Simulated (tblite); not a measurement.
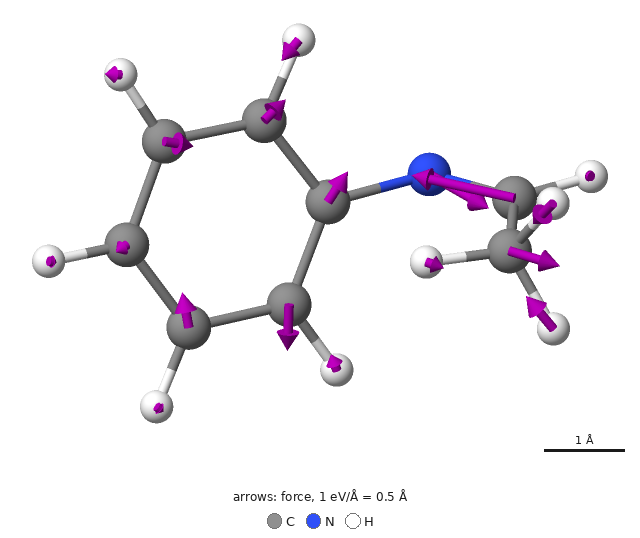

Starting geometry of C8H9N with the computed forces as purple arrows. The picture is a ball-and-stick view, seen face on.

These are results of tblite, GFN2-xTB geometry optimisation, gas phase, not measurements. 

What follows when this structure is relaxed?

Answer. It isn't relaxed: the largest force vector, on a C atom, is 2.77 eV/Å. The final displacements have little in common with the starting forces (cosine between the two patterns 0.14). After 62 geometry steps the energy has fallen by 0.274 eV. The largest move after the best rigid fit is that of an H atom, 0.43 Å. Largest moves by element: H 0.43 Å, C 0.26 Å, N 0.17 Å. Some distances before and after: C–N 1.300 → 1.254 Å, C–H 1.130 → 1.089 Å, C–N 1.414 → 1.382 Å, C–H 1.097 → 1.081 Å. Bond angles that change, for instance: C–N–C 120.1° → 126.4°, C–C–N 122.2° → 127.8°, C–C–H 124.4° → 120.0°.

Timing: the GFN2-xTB geometry optimisation behind this (18 atoms in its input) needed 2.2 s of wall time on one thread of Intel Xeon at 2.5 GHz, with a peak memory of 0.18 GiB. The host was shared, so the time is rough.
